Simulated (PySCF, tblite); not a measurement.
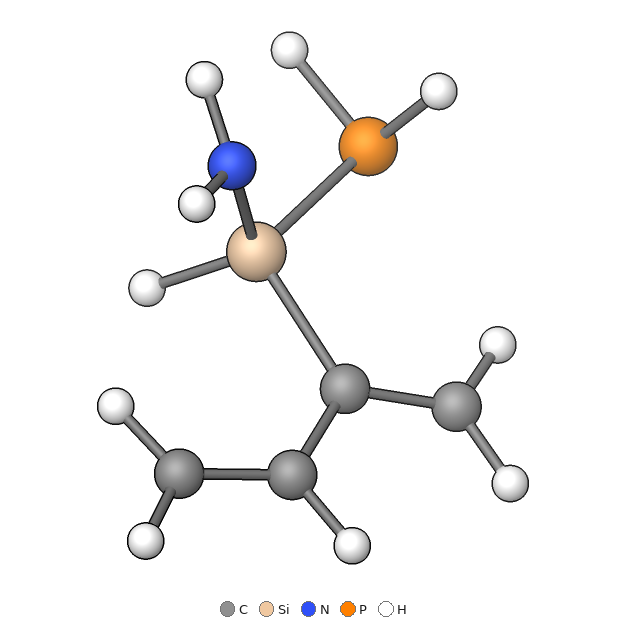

Computed geometry: GFN2-xTB optimisation. A GFN2-xTB frequency run at this geometry shows a minimum.

Question: Count the atoms of each element.

Answer: C4H10NPSi, 17 atoms: 4 carbon, 10 hydrogen, 1 nitrogen, 1 phosphorus and 1 silicon.

Question: Describe its rings.

Answer: It has no ring.

Question: Name some functional groups or characteristic bonds that it holds.

Answer: Among them: alkene, Si–H bond, Si–N bond.

Question: Count the bonded pairs by element.

Answer: 5 C–H, 3 C–C, 2 N–H, 2 P–H, 1 C–Si, 1 N–Si, 1 P–Si, 1 Si–H.

Question: Give a SMILES string for it.

Answer: C=CC(=C)[Si@@H](N)P

More results for the same structure follow; atom numbers are the same in all pictures, views and colours differ.

Shape

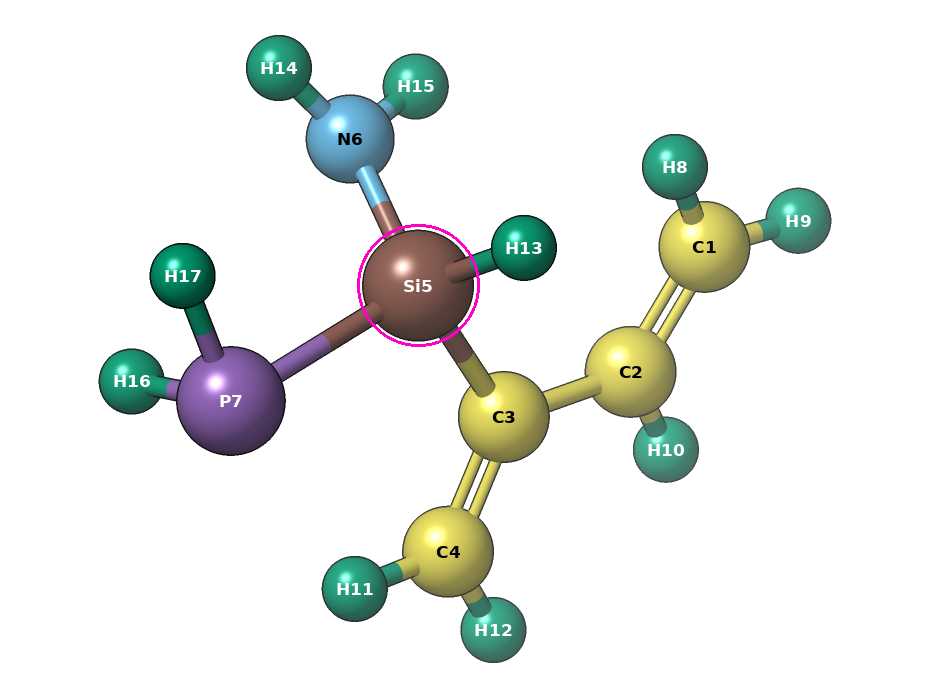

Distant atoms are faded towards the background colour. Circles mark the stereogenic atoms. A GFN2-xTB frequency run at this geometry shows a minimum.

Question: What are the Cahn–Ingold–Prelog descriptors?

Answer: Si5: S (priorities P7 > N6 > C3 > H13).

NMR shielding

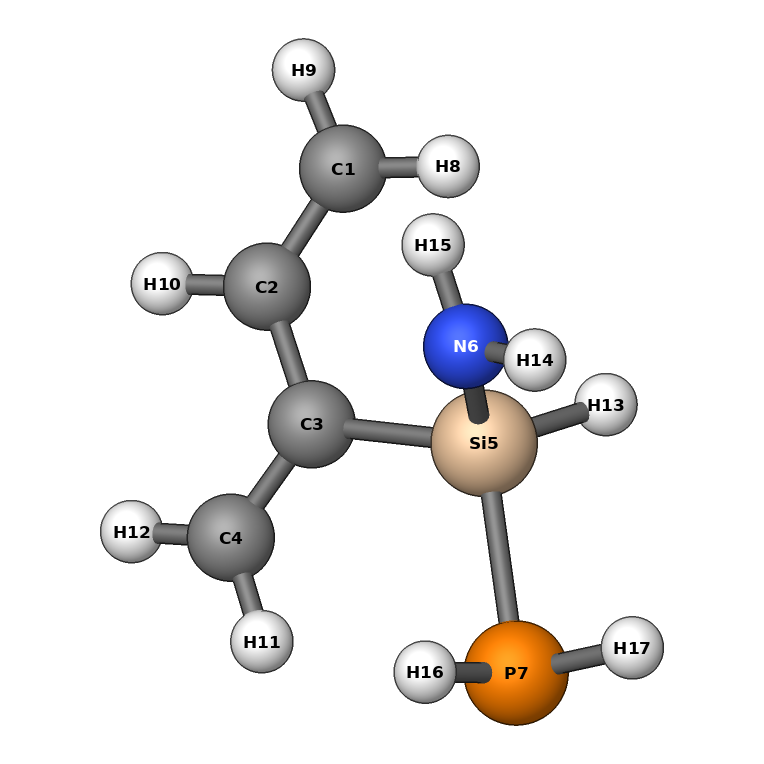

A GFN2-xTB frequency run at this geometry shows a minimum. Level of theory: GIAO PBE0/pcSseg-1 NMR shielding, non-relativistic, gas phase (PySCF 2.14.0). Principal shieldings σ11 ≤ σ22 ≤ σ33, span Ω = σ33 − σ11, skew κ = 3(σiso − σ22)/Ω.

Give the shielding tensors of the N atoms.

```tsv
atom	σ11	σ22	σ33	σiso	Ω	κ
N6	213.5	249.0	271.8	244.8	58.3	−0.22
```

Shieldings and span in ppm.

Electronic properties

A GFN2-xTB frequency run at this geometry shows a minimum. Level of theory: CAM-B3LYP/def2-SVPD, gas phase (PySCF 2.14.0). Excitations: vertical, linear response.

Computed properties:

- dipole moment: 1.67 D
- HOMO energy (Kohn–Sham orbital): −8.24 eV
- LUMO energy (Kohn–Sham orbital): 0.06 eV
- HOMO–LUMO gap: 8.30 eV
- mean static polarisability: 110.0 bohr³
- lowest vertical singlet excitation: 5.84 eV
- its oscillator strength: 0.341

Bond orders

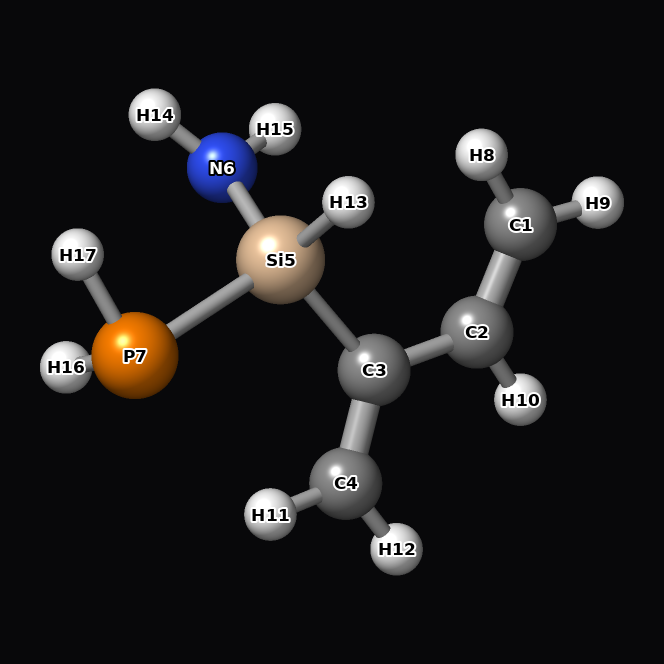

The thickness of each stick grows with its Mayer bond order. A GFN2-xTB frequency run at this geometry shows a minimum. Computed with PBE0/pcSseg-1 (PySCF 2.14.0).

List the Mayer bond orders of C1–C2, C2–C3, C3–C4, C3–Si5, Si5–N6, Si5–P7 (bonds between heavy atoms, one of each equivalent set).

```csv
bond,Mayer order,length (Å)
C1–C2,1.92,1.327
C2–C3,1.08,1.452
C3–C4,1.92,1.334
C3–Si5,0.81,1.894
Si5–N6,1.06,1.727
Si5–P7,1.00,2.250
```

The geometry is semi-empirical. Around P, Si such bond lengths and angles can be off by a tenth of an ångström or more and by several degrees, and values that hang on the shape move with them.

Wall time of the runs with 17 atoms in the input: PBE0/pcSseg-1 NMR shielding in PySCF, 50 s; TDDFT CAM-B3LYP/def2-SVPD in PySCF, 99 s. They ran on one thread of Arm Neoverse N1. The times give a sense of scale, and aren't a controlled comparison. The hosts were shared, so the times are rough.
